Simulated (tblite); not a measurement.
## Run report: CHF$_{3}$Mo (charge +1), geometry relaxation

- system: CHF$_{3}$Mo, charge +1, multiplicity 2
- method: GFN2-xTB geometry optimisation, gas phase (tblite 0.8.0)

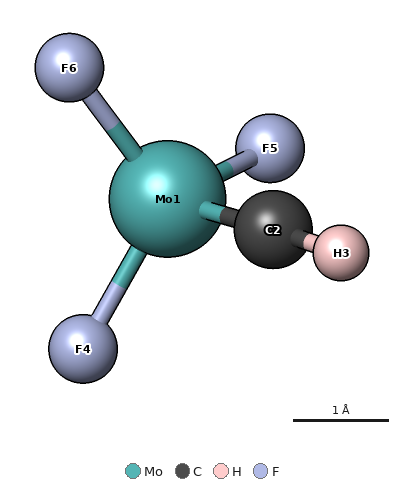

*The starting structure (ball-and-stick view, seen at a tilt; atoms are numbered from 1 in the order of the input). Sticks mark near contacts.*

Bond lengths as drawn: C–H 1.12 Å, C–Mo 1.68 Å and F–Mo 1.83 to 1.86 Å.

The input
```
{"job": {"kind": "relax", "xc": "GFN2-xTB", "basis": "xTB"}, "charge": 1, "multiplicity": 2}
Mo    -0.060800    -0.005300    -0.531300
C      0.169500     0.009000     1.131300
H      0.363100    -0.008800     2.238700
F      1.620900     0.018400    -1.263600
F     -1.037500     1.544200    -0.820100
F     -1.042600    -1.549500    -0.841300
```

The first line tells a small driver script what to run in tblite; the rest is the geometry in Å.

Launched with:
```bash
OMP_NUM_THREADS=1 python <driver script> task.json out
```

Output
```
step      E/eV     max force
  0    -499.86851   14.353
  1    -499.90326   13.127
  2    -500.93810    3.466
  3    -501.12121    0.817
  4    -501.16152    1.116
  5    -501.20230    0.864
  6    -501.22142    0.498
  7    -501.22619    0.403
  8    -501.23717    0.364
  9    -501.24085    0.277
 10    -501.24278    0.098
 11    -501.24302    0.033
 12    -501.24304    0.007
```

Trajectory as extended XYZ (Å, eV, eV/Å), 13 frames, from step=0 to step=12
```
6
Properties=species:S:1:pos:R:3:forces:R:3 step=0 energy=-499.86851
Mo   -0.0608   -0.0053   -0.5313   -2.2150  -0.0650 -14.1810
C     0.1695    0.0090    1.1313    2.1220  -0.0110  14.0560
H     0.3631   -0.0088    2.2387   -0.1720   0.0480  -0.7130
F     1.6209    0.0184   -1.2636   -1.3970  -0.0360   0.5500
F    -1.0375    1.5442   -0.8201    0.7950  -1.2980   0.1040
F    -1.0426   -1.5495   -0.8413    0.8680   1.3620   0.1840
6
Properties=species:S:1:pos:R:3:forces:R:3 step=1 energy=-499.90326
Mo   -0.0916   -0.0062   -0.7289    0.5580   0.0040   4.9390
C     0.1990    0.0088    1.3272   -2.1390   0.1070 -12.9510
H     0.3607   -0.0081    2.2287    1.6200  -0.1610   9.0800
F     1.6015    0.0179   -1.2560   -0.6900  -0.0130  -0.2480
F    -1.0264    1.5261   -0.8186    0.3020  -0.6450  -0.4250
F    -1.0305   -1.5306   -0.8387    0.3510   0.7070  -0.3940
6
Properties=species:S:1:pos:R:3:forces:R:3 step=2 energy=-500.93810
Mo   -0.0905   -0.0063   -0.7095    0.3510   0.0210   3.4480
C     0.1838    0.0098    1.2372   -0.2540  -0.0740  -2.2840
H     0.3746   -0.0095    2.3072   -0.0380   0.0160  -0.1190
F     1.5930    0.0178   -1.2572   -0.6420  -0.0140  -0.2370
F    -1.0224    1.5182   -0.8222    0.2690  -0.5750  -0.4230
F    -1.0259   -1.5221   -0.8419    0.3140   0.6250  -0.3840
6
Properties=species:S:1:pos:R:3:forces:R:3 step=3 energy=-501.12121
Mo   -0.0848   -0.0059   -0.6548    0.0070   0.0270   0.8170
C     0.1813    0.0084    1.2094    0.1400  -0.0750   0.2730
H     0.3725   -0.0091    2.2967   -0.1180   0.0280  -0.5310
F     1.5833    0.0176   -1.2610   -0.7170  -0.0170  -0.0510
F    -1.0184    1.5095   -0.8288    0.3240  -0.6140  -0.2770
F    -1.0212   -1.5126   -0.8479    0.3640   0.6520  -0.2310
6
Properties=species:S:1:pos:R:3:forces:R:3 step=4 energy=-501.16152
Mo   -0.0837   -0.0053   -0.6305   -0.1160   0.0280  -0.3220
C     0.1828    0.0069    1.2060    0.2510  -0.0630   1.0860
H     0.3706   -0.0085    2.2886   -0.0890   0.0240  -0.3680
F     1.5686    0.0172   -1.2625   -0.6270  -0.0150  -0.0070
F    -1.0118    1.4969   -0.8349    0.2740  -0.5090  -0.2160
F    -1.0138   -1.4991   -0.8530    0.3070   0.5360  -0.1730
6
Properties=species:S:1:pos:R:3:forces:R:3 step=5 energy=-501.20230
Mo   -0.0847   -0.0043   -0.6140   -0.0840   0.0300  -0.5680
C     0.1874    0.0045    1.2152    0.1920  -0.0450   0.8410
H     0.3686   -0.0078    2.2820   -0.0030   0.0150   0.1090
F     1.5439    0.0166   -1.2641   -0.3710  -0.0100  -0.0430
F    -1.0009    1.4763   -0.8445    0.1240  -0.2430  -0.1850
F    -1.0016   -1.4773   -0.8610    0.1420   0.2540  -0.1540
6
Properties=species:S:1:pos:R:3:forces:R:3 step=6 energy=-501.22142
Mo   -0.0861   -0.0030   -0.6078    0.0300   0.0260  -0.0770
C     0.1928    0.0020    1.2292    0.0530  -0.0310   0.0650
H     0.3679   -0.0070    2.2840    0.0660   0.0070   0.4940
F     1.5202    0.0160   -1.2666   -0.0500  -0.0040  -0.1320
F    -0.9914    1.4578   -0.8551   -0.0540   0.0580  -0.1850
F    -0.9907   -1.4578   -0.8699   -0.0450  -0.0560  -0.1650
6
Properties=species:S:1:pos:R:3:forces:R:3 step=7 energy=-501.22619
Mo   -0.0859   -0.0024   -0.6078    0.0290   0.0190   0.1000
C     0.1946    0.0011    1.2332    0.0350  -0.0280  -0.0160
H     0.3686   -0.0068    2.2909    0.0530   0.0060   0.3990
F     1.5156    0.0159   -1.2691    0.0200  -0.0030  -0.1490
F    -0.9907    1.4557   -0.8596   -0.0740   0.0880  -0.1760
F    -0.9897   -1.4555   -0.8739   -0.0630  -0.0820  -0.1580
6
Properties=species:S:1:pos:R:3:forces:R:3 step=8 energy=-501.23717
Mo   -0.0849   -0.0004   -0.6028   -0.0150  -0.0040   0.3640
C     0.2012   -0.0022    1.2468    0.0120  -0.0130  -0.0140
H     0.3714   -0.0059    2.3168   -0.0010   0.0030   0.0130
F     1.5039    0.0153   -1.2804    0.1510  -0.0010  -0.1490
F    -0.9906    1.4519   -0.8773   -0.0810   0.1010  -0.1120
F    -0.9882   -1.4508   -0.8895   -0.0660  -0.0850  -0.1010
6
Properties=species:S:1:pos:R:3:forces:R:3 step=9 energy=-501.24085
Mo   -0.0849    0.0005   -0.5959   -0.0260  -0.0080   0.2760
C     0.2047   -0.0039    1.2545    0.0090  -0.0040   0.0410
H     0.3726   -0.0054    2.3288   -0.0150   0.0000  -0.1060
F     1.5003    0.0151   -1.2879    0.1270  -0.0010  -0.0970
F    -0.9916    1.4513   -0.8874   -0.0530   0.0660  -0.0600
F    -0.9884   -1.4495   -0.8983   -0.0410  -0.0530  -0.0530
6
Properties=species:S:1:pos:R:3:forces:R:3 step=10 energy=-501.24278
Mo   -0.0855    0.0010   -0.5880   -0.0170  -0.0040   0.0750
C     0.2073   -0.0052    1.2610    0.0040   0.0030   0.0630
H     0.3733   -0.0051    2.3355   -0.0110  -0.0030  -0.0970
F     1.4994    0.0148   -1.2944    0.0460  -0.0010  -0.0240
F    -0.9929    1.4516   -0.8952   -0.0130   0.0170  -0.0100
F    -0.9889   -1.4492   -0.9052   -0.0090  -0.0120  -0.0070
6
Properties=species:S:1:pos:R:3:forces:R:3 step=11 energy=-501.24302
Mo   -0.0858    0.0010   -0.5860   -0.0060   0.0000   0.0030
C     0.2075   -0.0052    1.2620    0.0000   0.0030   0.0310
H     0.3732   -0.0052    2.3345   -0.0010  -0.0030  -0.0330
F     1.5003    0.0148   -1.2953    0.0080  -0.0010  -0.0010
F    -0.9933    1.4520   -0.8959   -0.0020   0.0020  -0.0010
F    -0.9891   -1.4495   -0.9057    0.0000  -0.0020   0.0010
6
Properties=species:S:1:pos:R:3:forces:R:3 step=12 energy=-501.24304
Mo   -0.0859    0.0009   -0.5860   -0.0010   0.0010  -0.0040
C     0.2073   -0.0051    1.2620   -0.0030   0.0020   0.0060
H     0.3731   -0.0053    2.3335    0.0030  -0.0030  -0.0030
F     1.5008    0.0148   -1.2951   -0.0010  -0.0010   0.0020
F    -0.9934    1.4522   -0.8955    0.0000   0.0000  -0.0010
F    -0.9892   -1.4497   -0.9053    0.0010   0.0000   0.0010
```

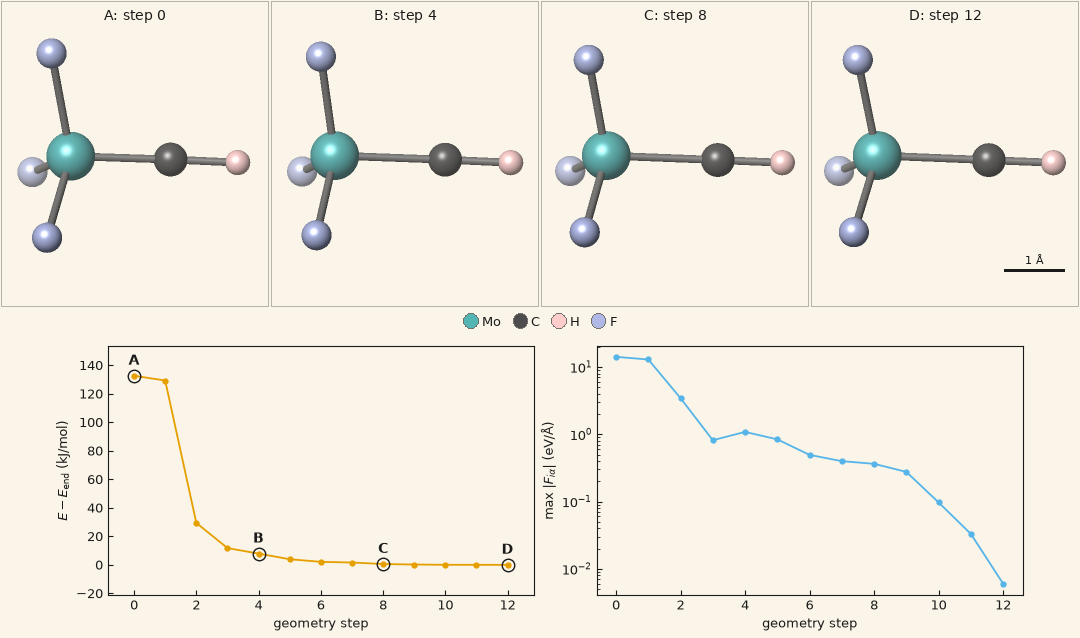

*Frames of the relaxation (ball-and-stick view, seen at a tilt) above the curves, on which the letters mark them (steps are counted from 0).*

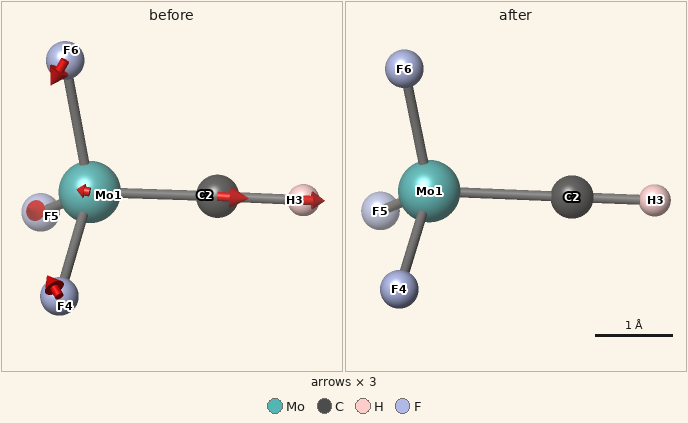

*Before (left) and after (right) the relaxation, at one scale (ball-and-stick view, seen at a tilt). The red arrows give the displacements, magnified 3 times.*

C2 moves most after the best rigid fit: 0.14 Å. Largest moves by element: C 0.14 Å, F 0.13 Å, H 0.10 Å, Mo 0.06 Å. Among the contacts that change: Mo1–C2 1.679 → 1.871 Å, Mo1–F6 1.856 → 1.738 Å, Mo1–F5 1.854 → 1.739 Å, Mo1–F4 1.834 → 1.738 Å. Among the angles that change: C2–Mo1–F5 102.7° → 105.1°, Mo1–C2–H3 177.5° → 179.7°. The energy falls by 132.6 kJ/mol in 12 geometry steps. Largest force component: 14 eV/Å at the start, 0.006 eV/Å at the end. (Atoms are counted from 1 in the order of the input.)

Key numbers

| quantity | value |
| --- | --- |
| outcome | converged |
| total energy | −501.2430 eV |
| hardware | 1 CPU thread, shared host |
| peak memory | 0.42 GiB |

The GFN2-xTB geometry optimisation behind this (6 atoms in its input) took 0.04 s of wall time on one thread of Arm Neoverse V2. The machine was shared with other jobs, which can slow a run.
